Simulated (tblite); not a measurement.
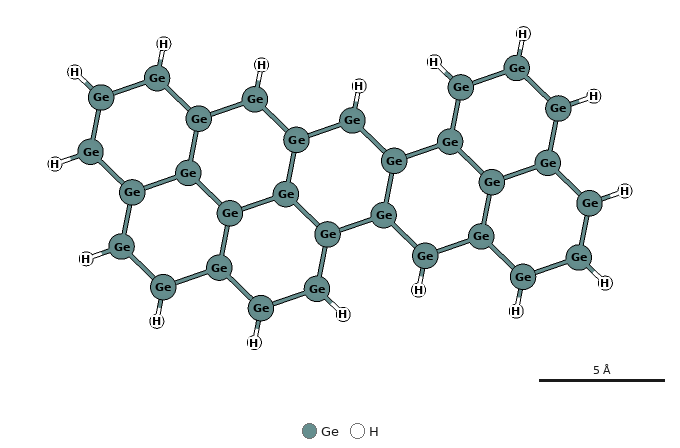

The structure as given in the input (ball-and-stick view, seen on its broad side). Sticks mark near contacts. Bond lengths as drawn: Ge–Ge 2.41 to 2.43 Å and Ge–H 1.52 to 1.54 Å.

**Geometry relaxation, with input and output: Ge30H16**

The run: geometry relaxation of Ge30H16. Method and program: GFN2-xTB geometry optimisation, gas phase (tblite 0.8.0).

Input:
```
{"job": {"kind": "relax", "xc": "GFN2-xTB", "basis": "xTB"}, "charge": 0, "multiplicity": 1}
Ge     0.267200     4.794700    -0.341600
Ge    -1.752200     5.960300     0.333100
Ge    -3.755100     4.794200    -0.339000
Ge    -3.761000     2.478400     0.333800
Ge    -1.750000     1.311500    -0.336600
Ge     0.259000     2.473500     0.337400
Ge     4.285100    -2.169300    -0.343300
Ge     2.277100    -1.007100     0.341500
Ge     0.265000    -2.173100    -0.340400
Ge     0.259500    -4.494300     0.341600
Ge     2.271600    -5.656000    -0.342100
Ge     4.282500    -4.495500     0.340000
Ge     6.293000    -5.654100    -0.335000
Ge     2.275900    -7.977900     0.337300
Ge     4.282800    -9.133400    -0.339800
Ge     6.294500    -7.976700     0.346300
Ge     8.308100    -2.169100    -0.339100
Ge     6.295300    -1.013200     0.339000
Ge     8.307100    -4.491700     0.342500
Ge    -5.768900     1.313600    -0.337300
Ge    -5.774000    -1.006000     0.341500
Ge    -3.761200    -2.169500    -0.340200
Ge    -1.745600    -1.005200     0.346600
Ge    -5.775900     5.953400     0.338500
Ge    -7.782500     4.799100    -0.339100
Ge    -7.789100     2.473100     0.342500
Ge     2.274400     1.315000    -0.340700
Ge    -1.749600     8.280800    -0.338800
Ge    -3.759700     9.441900     0.338000
Ge    -5.770600     8.280600    -0.336600
H      1.537600     5.531200     0.088800
H     -1.011200    -5.226400    -0.089700
H      1.001100    -8.711400    -0.091800
H      4.287100   -10.608200     0.093600
H      7.569200    -8.709700    -0.093200
H      9.579900    -1.434700     0.087000
H      6.295600     0.458700    -0.094000
H      9.580300    -5.225200    -0.092500
H     -7.042200    -1.747900    -0.090000
H     -3.765100    -3.636000     0.091100
H     -9.054800     5.528300     0.093700
H     -9.048800     1.734200    -0.086200
H      3.550200     2.047900     0.086300
H     -0.474800     9.013900     0.088100
H     -3.764000    10.911500    -0.087500
H     -7.045200     9.016000     0.086500
```

The first line tells a small driver script what to run in tblite; the rest is the geometry in Å.

Run on 4 CPU threads, shared host.

Launch command:
```bash
OMP_NUM_THREADS=4 python <driver script> task.json out
```

The program's output:
```
step      E/eV     max force
  0   -1803.52512    1.391
  1   -1804.10399    1.058
  2   -1805.27062    0.489
  3   -1805.36436    0.416
  4   -1805.45266    0.369
  5   -1805.52192    0.316
  6   -1805.56824    0.285
  7   -1805.60692    0.374
  8   -1805.68302    0.444
  9   -1805.78388    0.420
 10   -1805.85133    0.266
 11   -1805.86700    0.132
 12   -1805.87084    0.077
 13   -1805.87320    0.065
 14   -1805.87613    0.087
 15   -1805.87874    0.092
 16   -1805.88161    0.106
 17   -1805.88550    0.120
 18   -1805.89067    0.096
 19   -1805.89537    0.081
 20   -1805.89804    0.072
 21   -1805.89938    0.060
 22   -1805.90043    0.053
 23   -1805.90130    0.038
 24   -1805.90182    0.038
 25   -1805.90221    0.042
 26   -1805.90275    0.043
 27   -1805.90372    0.041
 28   -1805.90510    0.055
 29   -1805.90651    0.058
 30   -1805.90756    0.053
 31   -1805.90831    0.038
 32   -1805.90890    0.029
 33   -1805.90932    0.033
 34   -1805.90962    0.036
 35   -1805.90995    0.031
 36   -1805.91049    0.034
 37   -1805.91138    0.043
 38   -1805.91247    0.053
 39   -1805.91346    0.050
 40   -1805.91423    0.043
 41   -1805.91482    0.031
 42   -1805.91529    0.026
 43   -1805.91562    0.028
 44   -1805.91586    0.026
 45   -1805.91617    0.028
 46   -1805.91667    0.037
 47   -1805.91742    0.045
 48   -1805.91828    0.047
 49   -1805.91905    0.044
 50   -1805.91968    0.039
 51   -1805.92016    0.027
 52   -1805.92047    0.021
 53   -1805.92064    0.018
```

Trajectory as extended XYZ (Å, eV, eV/Å), 5 of the 24 frames kept, from step=0 to step=53:
```
46
Properties=species:S:1:pos:R:3:forces:R:3 step=0 energy=-1803.52512
Ge    0.2672    4.7947   -0.3416   -0.6840  -0.4890  -0.9760
Ge   -1.7522    5.9603    0.3331    0.4480   0.2390   0.9960
Ge   -3.7551    4.7942   -0.3390   -0.1200   0.0830  -1.0110
Ge   -3.7610    2.4784    0.3338   -0.0050  -0.0550   0.9340
Ge   -1.7500    1.3115   -0.3366   -0.0430  -0.1080  -0.9420
Ge    0.2590    2.4735    0.3374    0.4050   0.4170   0.9120
Ge    4.2851   -2.1693   -0.3433    0.1730   0.1060  -0.8920
Ge    2.2771   -1.0071    0.3415    0.1140   0.3890   0.8690
Ge    0.2650   -2.1731   -0.3404   -0.1480  -0.3560  -0.8660
Ge    0.2595   -4.4943    0.3416    0.6410   0.6270   0.9650
Ge    2.2716   -5.6560   -0.3421   -0.3390  -0.3130  -0.9810
Ge    4.2825   -4.4955    0.3400    0.0410   0.0470   1.0070
Ge    6.2930   -5.6541   -0.3350    0.3460  -0.2290  -1.0230
Ge    2.2759   -7.9779    0.3373    0.7100   0.1780   1.0480
Ge    4.2828   -9.1334   -0.3398    0.0860   0.5410  -0.9430
Ge    6.2945   -7.9767    0.3463   -0.7550   0.0620   1.0280
Ge    8.3081   -2.1691   -0.3391   -0.5240  -0.4100  -0.9740
Ge    6.2953   -1.0132    0.3390    0.1710  -0.6860   1.0140
Ge    8.3071   -4.4917    0.3425   -0.4530   0.6820   1.0340
Ge   -5.7689    1.3136   -0.3373   -0.3730  -0.2440  -1.0150
Ge   -5.7740   -1.0060    0.3415    0.8340   0.0230   0.9620
Ge   -3.7612   -2.1695   -0.3402   -0.2800   0.7900  -0.8860
Ge   -1.7456   -1.0052    0.3466   -0.1430  -0.1440   0.8620
Ge   -5.7759    5.9534    0.3385   -0.1900   0.3150   1.0450
Ge   -7.7825    4.7991   -0.3391    0.3390  -0.8830  -0.9730
Ge   -7.7891    2.4731    0.3425    0.5300   0.8560   0.9600
Ge    2.2744    1.3150   -0.3407   -0.5770  -0.6470  -0.9380
Ge   -1.7496    8.2808   -0.3388   -0.7710  -0.0830  -1.0640
Ge   -3.7597    9.4419    0.3380    0.0050  -0.6290   0.9790
Ge   -5.7706    8.2806   -0.3366    0.7460  -0.1550  -1.0630
H     1.5376    5.5312    0.0888    0.3160   0.2070   0.4450
H    -1.0112   -5.2264   -0.0897   -0.3380  -0.2140  -0.4310
H     1.0011   -8.7114   -0.0918   -0.3250  -0.1590  -0.4230
H     4.2871  -10.6082    0.0936   -0.0070  -0.3480   0.3450
H     7.5692   -8.7097   -0.0932    0.2980  -0.1290  -0.4060
H     9.5799   -1.4347    0.0870    0.3730   0.2200   0.3860
H     6.2956    0.4587   -0.0940   -0.0230   0.3400  -0.4010
H     9.5803   -5.2252   -0.0925    0.2820  -0.2120  -0.4200
H    -7.0422   -1.7479   -0.0900   -0.3760  -0.1340  -0.4130
H    -3.7651   -3.6360    0.0911    0.0450  -0.4180   0.3900
H    -9.0548    5.5283    0.0937   -0.3180   0.2700   0.4010
H    -9.0488    1.7342   -0.0862   -0.3930  -0.2900  -0.4320
H     3.5502    2.0479    0.0863    0.2960   0.1960   0.4120
H    -0.4748    9.0139    0.0881    0.3220   0.1560   0.4230
H    -3.7640   10.9115   -0.0875   -0.0050   0.4240  -0.3730
H    -7.0452    9.0160    0.0865   -0.3300   0.1650   0.4280
46
Properties=species:S:1:pos:R:3:forces:R:3 step=6 energy=-1805.56824
Ge    0.2166    4.7694   -0.4637   -0.1650  -0.0820   0.0100
Ge   -1.7177    5.9974    0.4442    0.0450   0.0810  -0.1470
Ge   -3.7634    4.8250   -0.4188   -0.0280   0.0580   0.2770
Ge   -3.7845    2.4655    0.4092   -0.0490  -0.0030  -0.2590
Ge   -1.7325    1.3078   -0.4208    0.0330   0.0160   0.2140
Ge    0.2982    2.5008    0.4464    0.0340   0.0580  -0.1190
Ge    4.2969   -2.1605   -0.4329    0.0410  -0.0380   0.1810
Ge    2.2891   -1.0034    0.4424   -0.0260   0.0060  -0.1430
Ge    0.2500   -2.1768   -0.4414    0.0280  -0.0150   0.1450
Ge    0.3119   -4.4529    0.4529    0.1600   0.1470  -0.0700
Ge    2.2444   -5.6920   -0.4489   -0.0130  -0.0790   0.1650
Ge    4.2874   -4.5109    0.4208    0.0170  -0.0610  -0.2730
Ge    6.3342   -5.6800   -0.4412    0.0710  -0.0550   0.1930
Ge    2.3250   -7.9765    0.4688    0.2020  -0.0130  -0.0460
Ge    4.2886   -9.1228   -0.4701    0.0040   0.1520   0.0490
Ge    6.2449   -7.9767    0.4732   -0.2090   0.0090  -0.0620
Ge    8.2959   -2.1785   -0.4708   -0.1270  -0.1000   0.0390
Ge    6.3136   -1.0594    0.4608    0.0920  -0.1810  -0.0570
Ge    8.2798   -4.4471    0.4693   -0.1160   0.1950  -0.0630
Ge   -5.8138    1.2821   -0.4489   -0.1040  -0.0700   0.1280
Ge   -5.7366   -1.0036    0.4665    0.2090   0.0030  -0.0240
Ge   -3.7704   -2.1302   -0.4539   -0.1010   0.1990   0.0390
Ge   -1.7549   -1.0210    0.4392   -0.0110   0.0050  -0.1370
Ge   -5.8080    5.9845    0.4498   -0.0600   0.0850  -0.1740
Ge   -7.7627    4.7642   -0.4641    0.1220  -0.2280   0.0590
Ge   -7.7619    2.5055    0.4671    0.1320   0.2250  -0.0570
Ge    2.2303    1.2683   -0.4529   -0.1310  -0.1700   0.0480
Ge   -1.8008    8.2846   -0.4715   -0.2220   0.0270   0.0510
Ge   -3.7616    9.4280    0.4713   -0.0030  -0.1590  -0.0590
Ge   -5.7217    8.2757   -0.4688    0.2080  -0.0060   0.0660
H     1.5094    5.5177    0.1336   -0.1500  -0.0760   0.0510
H    -0.9858   -5.2090   -0.1296    0.1480   0.0950  -0.0310
H     1.0241   -8.6964   -0.1340    0.1120   0.0770  -0.0370
H     4.2863  -10.6002    0.1272    0.0010   0.0250   0.0360
H     7.5445   -8.6920   -0.1318   -0.1010   0.0770  -0.0280
H     9.5748   -1.4376    0.1239   -0.0260  -0.0100   0.0470
H     6.2916    0.4300   -0.1329   -0.0280  -0.1340  -0.0340
H     9.5528   -5.2136   -0.1326   -0.1240   0.0500  -0.0330
H    -7.0301   -1.7298   -0.1306    0.0630   0.0710  -0.0530
H    -3.7561   -3.6179    0.1272    0.0450   0.0800   0.0480
H    -9.0357    5.5270    0.1299    0.0880  -0.0100   0.0370
H    -9.0324    1.7373   -0.1236    0.0800   0.0140  -0.0420
H     3.5228    2.0303    0.1251   -0.1390  -0.0940   0.0320
H    -0.4986    8.9996    0.1289   -0.1060  -0.0720   0.0310
H    -3.7647   10.9064   -0.1224   -0.0030  -0.0220  -0.0360
H    -7.0217    9.0009    0.1288    0.1090  -0.0770   0.0340
46
Properties=species:S:1:pos:R:3:forces:R:3 step=22 energy=-1805.90043
Ge    0.1017    4.7227   -0.5499   -0.0110   0.0060   0.0050
Ge   -1.7250    6.0147    0.4238   -0.0040   0.0260  -0.0090
Ge   -3.7806    4.8508   -0.3186   -0.0080   0.0240  -0.0040
Ge   -3.8226    2.4542    0.3267   -0.0050  -0.0100  -0.0080
Ge   -1.7294    1.3238   -0.3702    0.0140  -0.0040   0.0080
Ge    0.2675    2.5179    0.4520    0.0220   0.0000  -0.0250
Ge    4.3005   -2.2008   -0.3875   -0.0080  -0.0050   0.0170
Ge    2.2855   -1.0444    0.4584   -0.0070  -0.0130  -0.0030
Ge    0.2748   -2.1388   -0.4508    0.0040   0.0000   0.0150
Ge    0.4448   -4.3665    0.4564    0.0100  -0.0030  -0.0340
Ge    2.2674   -5.7359   -0.4217   -0.0020  -0.0110   0.0240
Ge    4.2975   -4.5580    0.3497    0.0020  -0.0090  -0.0110
Ge    6.3606   -5.7005   -0.3805    0.0110  -0.0010   0.0070
Ge    2.4007   -7.9869    0.5026   -0.0060  -0.0010  -0.0040
Ge    4.2846   -9.1109   -0.5236    0.0050  -0.0330   0.0020
Ge    6.1646   -7.9751    0.4850    0.0060   0.0000  -0.0020
Ge    8.2823   -2.1896   -0.5389    0.0200   0.0150  -0.0060
Ge    6.3330   -1.1659    0.4667   -0.0290  -0.0060  -0.0130
Ge    8.2256   -4.3768    0.4848    0.0040  -0.0150  -0.0070
Ge   -5.8436    1.2552   -0.4344   -0.0200  -0.0030   0.0130
Ge   -5.6691   -0.9749    0.5223   -0.0190   0.0110   0.0030
Ge   -3.7597   -2.0348   -0.4944    0.0490  -0.0170   0.0110
Ge   -1.7420   -1.0045    0.4091    0.0100   0.0040  -0.0200
Ge   -5.8320    6.0142    0.4062   -0.0050   0.0110  -0.0020
Ge   -7.6898    4.7208   -0.5215    0.0000   0.0510   0.0040
Ge   -7.6806    2.5560    0.5109   -0.0030  -0.0260  -0.0080
Ge    2.1086    1.1768   -0.4524   -0.0100  -0.0020   0.0360
Ge   -1.8946    8.2792   -0.4821   -0.0080  -0.0010   0.0130
Ge   -3.7642    9.4337    0.5268   -0.0120   0.0370   0.0140
Ge   -5.6396    8.2802   -0.4735   -0.0050  -0.0020   0.0070
H     1.3175    5.4468    0.1754    0.0080   0.0010  -0.0060
H    -0.8198   -5.1099   -0.1573   -0.0070  -0.0120  -0.0030
H     1.1141   -8.6419   -0.1584    0.0010   0.0040  -0.0010
H     4.3027  -10.5486    0.1502    0.0040   0.0130  -0.0070
H     7.4684   -8.6325   -0.1363   -0.0030   0.0060   0.0070
H     9.5129   -1.4702    0.1591   -0.0170  -0.0030  -0.0030
H     6.2189    0.2891   -0.1555   -0.0090   0.0000  -0.0020
H     9.4431   -5.1777   -0.1440    0.0000  -0.0060   0.0090
H    -6.9304   -1.6610   -0.1584    0.0170   0.0020   0.0070
H    -3.6850   -3.4790    0.1605    0.0060  -0.0010  -0.0050
H    -8.9173    5.4874    0.1345    0.0050  -0.0060  -0.0250
H    -8.9255    1.8029   -0.1283    0.0130   0.0060   0.0190
H     3.3849    1.9115    0.1462   -0.0160   0.0250   0.0020
H    -0.5932    8.9498    0.1345   -0.0100  -0.0260  -0.0100
H    -3.7807   10.8702   -0.1491    0.0070  -0.0190   0.0000
H    -6.9401    8.9470    0.1459    0.0050  -0.0080  -0.0050
46
Properties=species:S:1:pos:R:3:forces:R:3 step=41 energy=-1805.91482
Ge    0.0945    4.7592   -0.5932    0.0010   0.0080  -0.0130
Ge   -1.7449    6.0064    0.4257    0.0030   0.0030   0.0110
Ge   -3.8101    4.8651   -0.3098    0.0190   0.0030  -0.0030
Ge   -3.8268    2.4513    0.2911   -0.0170   0.0000   0.0010
Ge   -1.7249    1.3237   -0.3852    0.0170   0.0180  -0.0010
Ge    0.2462    2.5604    0.4266   -0.0020   0.0070  -0.0010
Ge    4.2606   -2.2257   -0.3906    0.0030  -0.0120   0.0040
Ge    2.2853   -1.0698    0.5326   -0.0070   0.0020  -0.0050
Ge    0.3037   -2.1265   -0.4765    0.0080  -0.0160   0.0140
Ge    0.4526   -4.3777    0.3943   -0.0040   0.0000  -0.0150
Ge    2.2839   -5.7879   -0.4034    0.0120   0.0010   0.0090
Ge    4.3075   -4.5834    0.3426   -0.0080  -0.0080  -0.0220
Ge    6.3785   -5.7171   -0.3868   -0.0090   0.0070   0.0150
Ge    2.4031   -8.0406    0.5164   -0.0080   0.0040  -0.0130
Ge    4.2940   -9.1452   -0.5338   -0.0030  -0.0040   0.0180
Ge    6.1584   -7.9869    0.4869    0.0110   0.0050  -0.0090
Ge    8.2888   -2.1905   -0.5793    0.0030   0.0140   0.0280
Ge    6.3092   -1.2077    0.4198   -0.0020   0.0030  -0.0220
Ge    8.2308   -4.3721    0.4734   -0.0010  -0.0030  -0.0150
Ge   -5.8546    1.2436   -0.4305   -0.0020  -0.0030  -0.0020
Ge   -5.6308   -0.9760    0.5473   -0.0150  -0.0200  -0.0110
Ge   -3.7141   -2.0305   -0.4755   -0.0050  -0.0090   0.0040
Ge   -1.7000   -0.9991    0.4093    0.0040   0.0050   0.0040
Ge   -5.8523    6.0371    0.4283    0.0110   0.0030   0.0040
Ge   -7.6794    4.7500   -0.5591   -0.0080   0.0260  -0.0110
Ge   -7.6587    2.5977    0.5057   -0.0190  -0.0110   0.0060
Ge    2.0948    1.1639   -0.3683    0.0060  -0.0070   0.0070
Ge   -1.9583    8.2811   -0.4282   -0.0050   0.0050   0.0060
Ge   -3.7836    9.5120    0.5877   -0.0080   0.0080  -0.0030
Ge   -5.6309    8.3091   -0.4291   -0.0070   0.0020   0.0100
H     1.3080    5.4780    0.1459   -0.0140  -0.0070  -0.0100
H    -0.8114   -5.1446   -0.2055    0.0150   0.0260  -0.0080
H     1.1122   -8.6591   -0.1727    0.0080  -0.0150   0.0060
H     4.3342  -10.5739    0.1577    0.0030   0.0020  -0.0060
H     7.4774   -8.6371   -0.1108   -0.0060  -0.0060   0.0050
H     9.4675   -1.4492    0.1825   -0.0030  -0.0100  -0.0120
H     6.1611    0.2587   -0.1720    0.0110   0.0000   0.0030
H     9.4592   -5.1914   -0.1151   -0.0030   0.0030   0.0070
H    -6.8717   -1.6916   -0.1426    0.0070   0.0060   0.0180
H    -3.6224   -3.4783    0.1707   -0.0080   0.0110   0.0000
H    -8.9248    5.5108    0.0684    0.0030  -0.0180  -0.0080
H    -8.9272    1.8356   -0.0749    0.0100   0.0040   0.0040
H     3.3555    1.9624    0.1876   -0.0010  -0.0160   0.0170
H    -0.6012    8.9209    0.0944   -0.0090   0.0050  -0.0030
H    -3.7691   10.8995   -0.1837    0.0010  -0.0220  -0.0010
H    -6.9720    8.9548    0.1319    0.0180   0.0050  -0.0020
46
Properties=species:S:1:pos:R:3:forces:R:3 step=53 energy=-1805.92064
Ge    0.0915    4.7903   -0.6504   -0.0030  -0.0040   0.0010
Ge   -1.7321    5.9971    0.4466   -0.0080  -0.0020   0.0020
Ge   -3.8053    4.8760   -0.2976   -0.0090  -0.0040   0.0010
Ge   -3.8397    2.4468    0.2654    0.0040   0.0110   0.0020
Ge   -1.7159    1.3374   -0.3871    0.0070   0.0000  -0.0040
Ge    0.2437    2.6068    0.4090    0.0030  -0.0140  -0.0090
Ge    4.2382   -2.2399   -0.4084    0.0090   0.0030   0.0000
Ge    2.2896   -1.0794    0.5663    0.0010  -0.0070   0.0010
Ge    0.3203   -2.1247   -0.4678   -0.0050   0.0060   0.0040
Ge    0.4607   -4.3895    0.3686    0.0040  -0.0010  -0.0130
Ge    2.2853   -5.8227   -0.4133   -0.0030   0.0100   0.0000
Ge    4.3019   -4.5999    0.3249   -0.0030  -0.0060  -0.0040
Ge    6.3814   -5.7243   -0.3962   -0.0010   0.0020   0.0020
Ge    2.3963   -8.0703    0.5267    0.0000   0.0010  -0.0010
Ge    4.3012   -9.1554   -0.5150    0.0040  -0.0060   0.0040
Ge    6.1643   -7.9898    0.4941    0.0030   0.0020   0.0050
Ge    8.2940   -2.1887   -0.5873    0.0100   0.0040   0.0040
Ge    6.2961   -1.2244    0.3851    0.0020   0.0030  -0.0030
Ge    8.2242   -4.3672    0.4672   -0.0040  -0.0030  -0.0020
Ge   -5.8770    1.2280   -0.4230    0.0150  -0.0060  -0.0070
Ge   -5.6203   -0.9894    0.5618   -0.0060   0.0040   0.0010
Ge   -3.6993   -2.0287   -0.4707   -0.0130   0.0020   0.0010
Ge   -1.6841   -0.9898    0.4080   -0.0060   0.0020   0.0080
Ge   -5.8577    6.0390    0.4397   -0.0100   0.0050   0.0090
Ge   -7.6743    4.7678   -0.5948    0.0060  -0.0170  -0.0030
Ge   -7.6571    2.6253    0.4968    0.0000   0.0080   0.0010
Ge    2.0953    1.1635   -0.3163   -0.0010   0.0020   0.0050
Ge   -1.9961    8.2763   -0.3806    0.0090   0.0000  -0.0010
Ge   -3.7969    9.5525    0.6200   -0.0070   0.0120  -0.0010
Ge   -5.6279    8.3214   -0.3918    0.0080  -0.0030   0.0010
H     1.2950    5.5000    0.1097    0.0120   0.0020  -0.0130
H    -0.7974   -5.1238   -0.2749   -0.0080   0.0020  -0.0100
H     1.1238   -8.7088   -0.1773    0.0010   0.0020   0.0030
H     4.3587  -10.5931    0.1568   -0.0010   0.0100  -0.0010
H     7.4753   -8.6584   -0.0977    0.0040   0.0070  -0.0020
H     9.4584   -1.4418    0.1880   -0.0030  -0.0090  -0.0040
H     6.1624    0.2502   -0.1876   -0.0060   0.0030  -0.0020
H     9.4668   -5.1830   -0.0936   -0.0020  -0.0070   0.0020
H    -6.8585   -1.7237   -0.1120    0.0000   0.0100   0.0080
H    -3.6111   -3.4712    0.1865    0.0030   0.0090   0.0010
H    -8.9349    5.5036    0.0288    0.0090   0.0040   0.0020
H    -8.9349    1.8571   -0.0494   -0.0080  -0.0050  -0.0070
H     3.3566    1.9467    0.2623   -0.0030  -0.0020   0.0140
H    -0.6226    8.9386    0.0680    0.0020  -0.0030   0.0020
H    -3.7650   10.8976   -0.2184   -0.0010  -0.0150  -0.0020
H    -6.9752    8.9854    0.1310   -0.0060  -0.0120   0.0030
```

Summary:

- outcome: converged
- total energy: −1805.9206 eV
- HOMO: −8.67 eV
- LUMO: −8.41 eV
- point group: C1
- dipole moment: 2.38 D
- wall time: 1.8 min (CPU time 2 min)
- peak memory: 0.17 GiB

Hardware: 4 threads of Intel Xeon Platinum 8259CL. The machine was shared with other jobs.
